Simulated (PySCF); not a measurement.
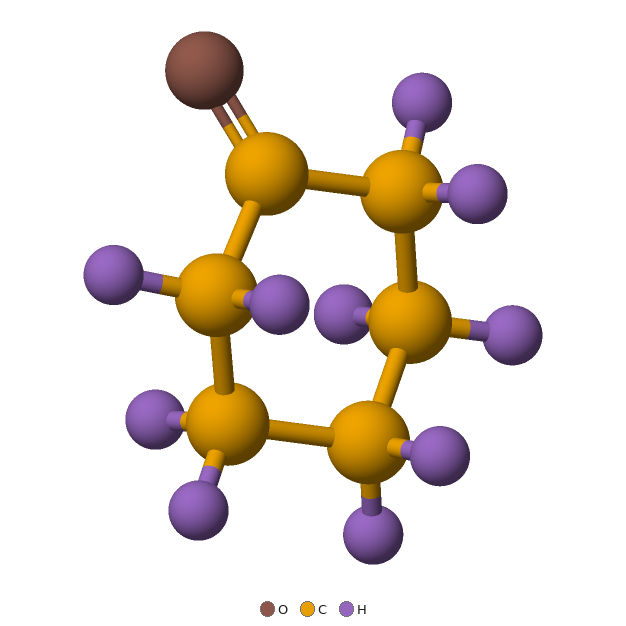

Figure drawn from computed geometries.

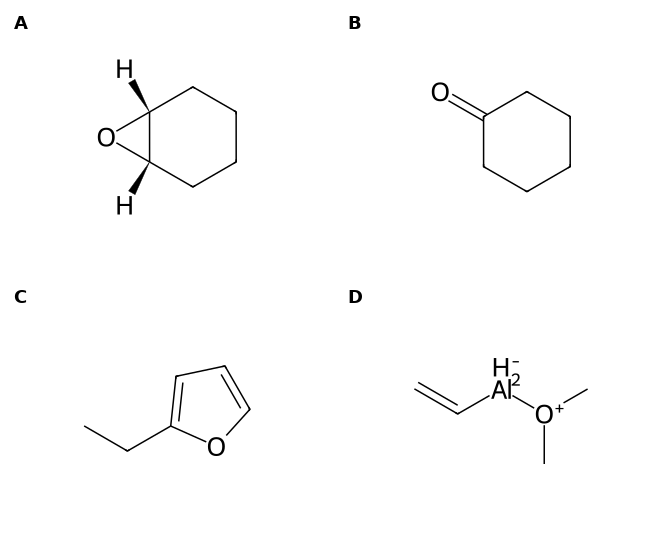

Question: The first picture shows one of the molecules drawn in the second. Which?

Answer: B, `O=C1CCCCC1`.

Time and hardware: 4 timed runs behind this (inputs of 15 to 17 atoms) took 43 s to 3 min of wall time each, on one thread (processor not recorded).
